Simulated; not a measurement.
# C(111) slab, H on the bottom face (63 atoms): cost and accuracy of settings, part 2 of 3

One fixed geometry of C(111) slab, H on the bottom face (63 atoms) is solved on a ladder of settings. A setting counts as converged where the r.m.s. difference of forces stays under 1 % of the r.m.s. force.

Kohn-Sham DFT, PBE+D3(BJ), PAW (set soft_2), plane waves.

The cell: 54 C and 9 H. The main run has no spin polarisation.

So far. Step 3 (Accuracy high): Forces differ from the reference by 0.014 meV/Å r.m.s., 9.0e-4 % of their size, well within a tolerance of 1 %. Step 4 (Dispersion off): Forces differ from the reference by 24 meV/Å r.m.s., 1.5 % of their size.

## (5) Functional revPBE+D3(BJ)

This functional strengthens the gradient correction of exchange, which tends to weaken binding against PBE. Besides, the parameters of the dispersion term change with the functional.

This step: Kohn-Sham DFT, revPBE+D3(BJ), PAW (set soft_2), plane waves.

Contents of input.yaml:

```yaml
crystal:
  lattice:
    - [7.56675, 0.0, 0.0]
    - [-3.78337, 6.553, 0.0]
    - [0.0, 0.0, 17.72367]
  atoms:
    [... the 63 atom lines of step 2 ...]
kpoints:
  mp_grid: { grid: [2, 2, 1] }
hamiltonian:
  xc: revpbe
  dispersion: d3bj
scf:
  occupations: { method: gaussian, width: 0.025 }
output:
  forces: true
  populations: intrinsic
  dos:
    method: { smearing: { sigma: 0.15 } }
    de: 0.1
    projected:
      site_lists:
        C: [C]
        H: [H]
        slab: [0, 1, 2, 3, 4, 5, 6, 7, 8, 9, 10, 11, 12, 13, 14, 15, 16, 17, 18, 19, 20, 21, 22, 23, 24, 25, 26, 27, 28, 29, 30, 31, 32, 33, 34, 35, 36, 37, 38, 39, 40, 41, 42, 43, 44, 45, 46, 47, 48, 49, 50, 51, 52, 53]
        hydrogen: [54, 55, 56, 57, 58, 59, 60, 61, 62]
  eigenvalues: true
```

Started as:

```console
$ dft run input.yaml --threads 4 --pin off --max-ram 8192MiB --backend cpu --events-out ev --progress --plain --runs-dir out
```

Numbers of over 12 decimals in the logs are rounded to 6 here.

Log:

```text
[...]
Crystal: 63 atoms, lattice volume = 878.827 Å³
Basis set: ecut = 420 eV, 17183 PW (Γ), exchange–correlation on 108×108×240 points (8 copies of the dense FFT grid, shifted against one another)
Bands: 176, of which v1, the nominal top of the filled ones, is band 113 counted from 1 (112 counted from 0)
Symmetry: 1 space group operations
[...]
k-points: 4
[...]
SCF iter   1: F=—  HF=-13735.591189 eV  |F-HF|=—  |Δ(HF+E_count)|=         —  Δρ=1.93e-2  dr2=1.10e1  ethr=1.77e-3  ⟨swp⟩=9.0  Hψ=4234  notcnv=0  defer=165
[...]
SCF iter  21: F=—  HF=-13734.256389 eV  |F-HF|=—  |Δ(HF+E_count)|=   1.78e-7  Δρ=4.20e-6  dr2=3.32e-7  ethr=2.63e-10  ⟨swp⟩=2.0  Hψ=668  notcnv=0  defer=228
SCF iter  22: F=-13734.256389 eV  HF=-13734.256389 eV  |F-HF|=4.77e-8  |Δ(HF+E_count)|=   1.75e-8  Δρ=1.83e-6  dr2=6.18e-8  ethr=4.44e-11  ⟨swp⟩=25.2  Hψ=6928  notcnv=0
SCF 1 converged in 22 iterations: F = -13734.256389 eV  dr2 = 6.18e-8
[...]
SCF converged after 22 iterations
Free energy (F): -13734.256389 eV
[...]
Internal energy: -13734.231219 eV  (E = F + TS)
E sigma→0 (E₀):  -13734.243804 eV
Entropy (-TS):   -0.025169 eV (-0.400 meV/atom)
Fermi energy:    2.596713 eV
[...]
Σ components = -13734.256389   (vs F -13734.256389, Δ=0.00e0)
--- Forces (eV/Å), atoms counted from 1 ---
  atom   1  C     -0.29696045    -1.16375986    -0.09613470
  atom   2  C      0.92798979     0.53978762     0.89254752
  atom   3  C      0.35565253    -1.20590743    -0.67656902
  atom   4  C      0.50160719     0.12760877     0.68900485
[...]
atom  63  H     -0.02663757    -0.09495366    -1.36629762
  max |Σ_I F_I| component: 2.21e-5 eV/Å
--- Band table (eV) ---
[...]
--- intrinsic populations: 63 sites ---
  site symbol       q [e]
     0      C      3.9753
     1      C      4.1650
     2      C      3.9688
[...]
62      H      0.8351
  spilling = 0.000000 (of n_electrons = 225.000000)
```

Elapsed: 31 s, on 4 threads of Arm Neoverse V2, shared host; peak memory 3.1 GiB; 1.9 min of CPU time.

Forces differ from the reference by 32 meV/Å r.m.s., 2.0 % of their size.

## (6) Own harder PAW set (820 eV)

The potentials are swapped, which tests an error that a higher cutoff doesn't remove. Both sets freeze the same number of core electrons. Besides, the cutoff goes from 420 to 820 eV.

This step: Kohn-Sham DFT, PBE+D3(BJ), PAW (dft set), plane waves.

Edit input.yaml of step 5 so:

```diff
@@ -10,4 +10,5 @@
 hamiltonian:
-  xc: revpbe
+  xc: pbe
   dispersion: d3bj
+  pseudopotentials: { kind: paw, source: dft }
 scf:
@@ -16,5 +17,5 @@
   forces: true
-  populations: intrinsic
+  populations: true
   dos:
-    method: { smearing: { sigma: 0.15 } }
+    method: { smearing: { sigma: 0.08 } }
     de: 0.1
```

Log:

```text
[...]
Crystal: 63 atoms, lattice volume = 878.827 Å³
Basis set: ecut = 820 eV, 46937 PW (Γ), exchange–correlation on 144×144×360 points (8 copies of the dense FFT grid, shifted against one another)
Bands: 176, of which v1, the nominal top of the filled ones, is band 113 counted from 1 (112 counted from 0)
Symmetry: 1 space group operations
[...]
k-points: 4
[...]
SCF iter   1: F=—  HF=-13697.003878 eV  |F-HF|=—  |Δ(HF+E_count)|=         —  Δρ=9.19e-2  dr2=7.07e1  ethr=3.10e-3  ⟨swp⟩=8.8  Hψ=4644  notcnv=0  defer=127
[...]
SCF iter  21: F=—  HF=-13674.329294 eV  |F-HF|=—  |Δ(HF+E_count)|=   1.17e-7  Δρ=5.33e-6  dr2=3.27e-7  ethr=5.86e-10  ⟨swp⟩=2.2  Hψ=804  notcnv=0  defer=222
SCF iter  22: F=-13674.329294 eV  HF=-13674.329294 eV  |F-HF|=5.84e-8  |Δ(HF+E_count)|=   5.01e-8  Δρ=2.93e-6  dr2=8.81e-8  ethr=4.44e-11  ⟨swp⟩=30.0  Hψ=8673  notcnv=0
SCF 1 converged in 22 iterations: F = -13674.329294 eV  dr2 = 8.81e-8
[...]
SCF converged after 22 iterations
Free energy (F): -13674.329294 eV
[...]
Internal energy: -13674.302477 eV  (E = F + TS)
E sigma→0 (E₀):  -13674.315885 eV
Entropy (-TS):   -0.026817 eV (-0.426 meV/atom)
Fermi energy:    2.486691 eV
[...]
Σ components = -13674.329294   (vs F -13674.329294, Δ=0.00e0)
--- Forces (eV/Å), atoms counted from 1 ---
  atom   1  C     -0.29996885    -1.16087737    -0.14457924
  atom   2  C      0.91735310     0.53596170     0.97513579
  atom   3  C      0.34287642    -1.20506226    -0.64539839
  atom   4  C      0.50220466     0.12994585     0.68231918
[...]
atom  63  H     -0.02496972    -0.09551444    -1.41613761
  max |Σ_I F_I| component: 6.37e-5 eV/Å
--- Band table (eV) ---
[...]
--- Löwdin populations: 63 sites ---
  site symbol       q [e]
     0      C      3.9583
     1      C      4.1329
     2      C      3.9535
[...]
62      H      0.8291
  spilling = 0.005808 (of n_electrons = 225.000000)
```

Run time: 80 s. Hardware: 4 threads; peak memory 6.8 GiB.

Keys that differ from the reference: hamiltonian.pseudopotentials.kind = "paw" and hamiltonian.pseudopotentials.source = "dft".

Forces differ from the reference by 2.4 meV/Å r.m.s., 0.15 % of their size. It took 80 s and 22 cycles; the reference's time can't be set against it, since the two runs asked for unlike analyses.

## (7) Γ point alone

Dropping to Γ tests how far the cell itself samples the zone.

This step: Kohn-Sham DFT, PBE+D3(BJ), PAW (set soft_2), plane waves.

input.yaml, the sections that differ from step 6:

```yaml
kpoints:
  mp_grid: { grid: [1, 1, 1] }
hamiltonian:
  xc: pbe
  dispersion: d3bj
output:
  forces: true
  populations: intrinsic
  dos:
    method: { smearing: { sigma: 0.15 } }
    de: 0.1
    projected:
      site_lists:
        C: [C]
        H: [H]
        slab: [0, 1, 2, 3, 4, 5, 6, 7, 8, 9, 10, 11, 12, 13, 14, 15, 16, 17, 18, 19, 20, 21, 22, 23, 24, 25, 26, 27, 28, 29, 30, 31, 32, 33, 34, 35, 36, 37, 38, 39, 40, 41, 42, 43, 44, 45, 46, 47, 48, 49, 50, 51, 52, 53]
        hydrogen: [54, 55, 56, 57, 58, 59, 60, 61, 62]
  eigenvalues: true
# crystal, scf: as in step 6
```

Log:

```text
[...]
Crystal: 63 atoms, lattice volume = 878.827 Å³
Basis set: ecut = 420 eV, 17183 PW (Γ), exchange–correlation on 108×108×240 points (8 copies of the dense FFT grid, shifted against one another)
Bands: 176, of which v1, the nominal top of the filled ones, is band 113 counted from 1 (112 counted from 0)
Symmetry: 1 space group operations
[...]
k-points: 1
[...]
SCF iter   1: F=—  HF=-13667.466864 eV  |F-HF|=—  |Δ(HF+E_count)|=         —  Δρ=2.41e-2  dr2=1.46e1  ethr=1.77e-3  ⟨swp⟩=9.0  Hψ=1009  notcnv=0  defer=48
[...]
SCF iter  35: F=-13666.273326 eV  HF=-13666.273326 eV  |F-HF|=5.04e-8  |Δ(HF+E_count)|=   2.52e-8  Δρ=2.29e-6  dr2=9.07e-8  ethr=4.44e-11  ⟨swp⟩=24.0  Hψ=1631  notcnv=0
SCF 1 converged in 35 iterations: F = -13666.273326 eV  dr2 = 9.07e-8
[...]
SCF converged after 35 iterations
Free energy (F): -13666.273326 eV
[...]
Internal energy: -13666.214979 eV  (E = F + TS)
E sigma→0 (E₀):  -13666.244152 eV
Entropy (-TS):   -0.058347 eV (-0.926 meV/atom)
Fermi energy:    2.376616 eV
[...]
--- Forces (eV/Å), atoms counted from 1 ---
  atom   1  C     -0.34413370    -1.24091354    -0.19457522
  atom   2  C      0.94687713     0.57296536     1.30901244
  atom   3  C      0.49157005    -1.15486122    -1.08128261
  atom   4  C      0.43314358     0.08421016     0.78624977
  atom   5  C     -0.29922456     0.39898897    -4.27439602
  atom   6  C     -0.50917402    -1.31187229     4.23951018
  atom   7  C     -2.00985809    -0.46592203    -1.13928577
  atom   8  C      1.39572316     0.87974640     0.27003699
  atom   9  C     -0.33847454    -0.90447052    -0.98765909
  atom  10  C     -0.13992511    -0.16702506    -0.15350121
  atom  11  C     -0.21877207     0.49535690    -4.53972161
  atom  12  C     -1.44725066    -0.07367698     4.55430533
  atom  13  C      0.59726014     0.69540525    -1.51110611
  atom  14  C     -0.66703971     0.43259719     3.10735432
[...]
atom  62  H     -0.09161554    -0.27938333     0.50511447
  atom  63  H     -0.01886882    -0.09367298    -1.38817733
  max |Σ_I F_I| component: 3.61e-4 eV/Å
--- Band table (eV) ---
[...]
--- intrinsic populations: 63 sites ---
  site symbol       q [e]
     0      C      3.9722
     1      C      4.1677
     2      C      3.9880
[...]
62      H      0.8333
  spilling = 0.000000 (of n_electrons = 225.000000)
```

The job ended after 11 s (4 threads; peak memory 0.83 GiB).

Forces differ from the reference by 149 meV/Å r.m.s., 9.3 % of their size, far over a tolerance of 1 %; the energy by +126 meV/atom. The setting is coarser than the default on purpose.

## (8) Functional BLYP+D3(BJ)

BLYP pairs Becke exchange with LYP correlation, a common choice for molecules and liquids; it tends to underbind solids. Besides, the parameters of the dispersion term change with the functional.

This step: Kohn-Sham DFT, BLYP+D3(BJ), PAW (set soft_2), plane waves.

Edit input.yaml of step 7 so:

```diff
@@ -8,5 +8,5 @@
 kpoints:
-  mp_grid: { grid: [1, 1, 1] }
+  mp_grid: { grid: [2, 2, 1] }
 hamiltonian:
-  xc: pbe
+  xc: blyp
   dispersion: d3bj
@@ -16,3 +16,3 @@
   forces: true
-  populations: intrinsic
+  populations: true
   dos:
```

Log:

```text
[...]
Crystal: 63 atoms, lattice volume = 878.827 Å³
Basis set: ecut = 420 eV, 17183 PW (Γ), exchange–correlation on 108×108×240 points (8 copies of the dense FFT grid, shifted against one another)
Bands: 176, of which v1, the nominal top of the filled ones, is band 113 counted from 1 (112 counted from 0)
Symmetry: 1 space group operations
[...]
k-points: 4
[...]
SCF iter   1: F=—  HF=-13723.222483 eV  |F-HF|=—  |Δ(HF+E_count)|=         —  Δρ=2.25e-2  dr2=1.14e1  ethr=1.77e-3  ⟨swp⟩=9.0  Hψ=4270  notcnv=0  defer=160
[...]
SCF iter  23: F=—  HF=-13721.640051 eV  |F-HF|=—  |Δ(HF+E_count)|=   2.69e-7  Δρ=3.52e-6  dr2=2.04e-7  ethr=2.59e-10  ⟨swp⟩=2.0  Hψ=769  notcnv=0  defer=220
SCF iter  24: F=-13721.640052 eV  HF=-13721.640052 eV  |F-HF|=3.38e-8  |Δ(HF+E_count)|=   1.25e-7  Δρ=2.15e-6  dr2=7.32e-8  ethr=4.44e-11  ⟨swp⟩=27.8  Hψ=6413  notcnv=0
SCF 1 converged in 24 iterations: F = -13721.640052 eV  dr2 = 7.32e-8
[...]
SCF converged after 24 iterations
Free energy (F): -13721.640052 eV
[...]
Internal energy: -13721.610778 eV  (E = F + TS)
E sigma→0 (E₀):  -13721.625415 eV
Entropy (-TS):   -0.029274 eV (-0.465 meV/atom)
Fermi energy:    2.673502 eV
[...]
Σ components = -13721.640052   (vs F -13721.640052, Δ=0.00e0)
--- Forces (eV/Å), atoms counted from 1 ---
  atom   1  C     -0.31151141    -1.16859977    -0.18533911
  atom   2  C      0.93841384     0.50206370     0.69255015
  atom   3  C      0.32978930    -1.20504628    -0.72635989
  atom   4  C      0.50557315     0.13839800     0.67830166
[...]
atom  63  H     -0.02756678    -0.09380781    -1.24635456
  max |Σ_I F_I| component: 3.02e-4 eV/Å
--- Band table (eV) ---
[...]
--- Löwdin populations: 63 sites ---
  site symbol       q [e]
     0      C      3.9555
     1      C      4.1289
     2      C      3.9538
[...]
62      H      0.8314
  spilling = 0.006367 (of n_electrons = 225.000000)
```

Run time: 33 s. Hardware: 4 threads; peak memory 3.1 GiB; 2 min of CPU time.

Forces differ from the reference by 94 meV/Å r.m.s., 5.9 % of their size.

## (9) What each setting buys

Each row is set against the plane-wave reference (Kohn-Sham DFT, PBE+D3(BJ), PAW (set soft_2), plane waves; r.m.s. force component 1.61 eV/Å). Energies are set beside the reference only for runs with its functional, potentials and electron count. Times are for 4 threads of Arm Neoverse V2, shared host. The reference's time includes ELF and grids, which some other runs skip.

```tsv
run	Δ force, r.m.s. (meV/Å)	share of r.m.s. force (%)	Δ energy (meV/atom)	cycles	time	host memory (GiB)
reference	-	-	-	23	32 s	3.1
accuracy high	0.014	9.0e-4	0	23	31 s	3.1
dispersion off	24.4	1.52	-	23	31 s	3.0
functional revPBE+D3(BJ)	31.6	1.96	-	22	31 s	3.1
own harder PAW set (820 eV)	2.38	0.148	-	22	80 s	6.8
Γ point alone	149	9.26	126	35	11 s	0.83
functional BLYP+D3(BJ)	94.4	5.87	-	24	33 s	3.1
```

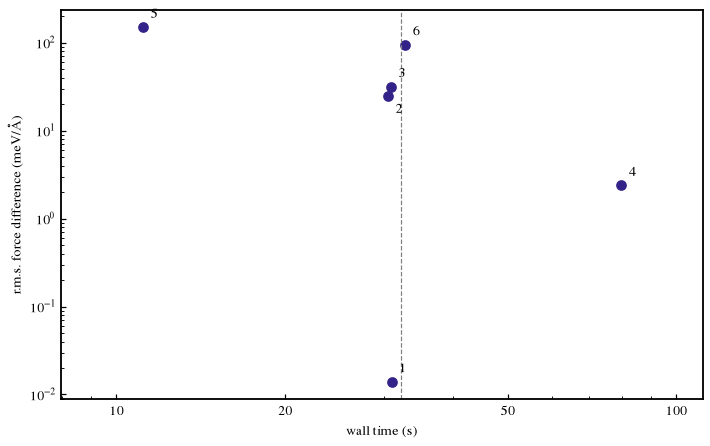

Force difference from the reference against wall time; the dashed line marks the reference's time. Points: 1 accuracy high; 2 dispersion off; 3 functional revPBE+D3(BJ); 4 own harder PAW set (820 eV); 5 Γ point alone; 6 functional BLYP+D3(BJ).

(Continued in part 3 of 3.)

[Logs are printed without paths, hosts, clocks, repeated set-up lines and the standing remarks that a program may print on its own settings, such as how far it seeks lower states.]

[Hosts, paths, dates, database ids (printed as entryN), source tags and the programs' standing remarks are cut or masked in the printed files.]
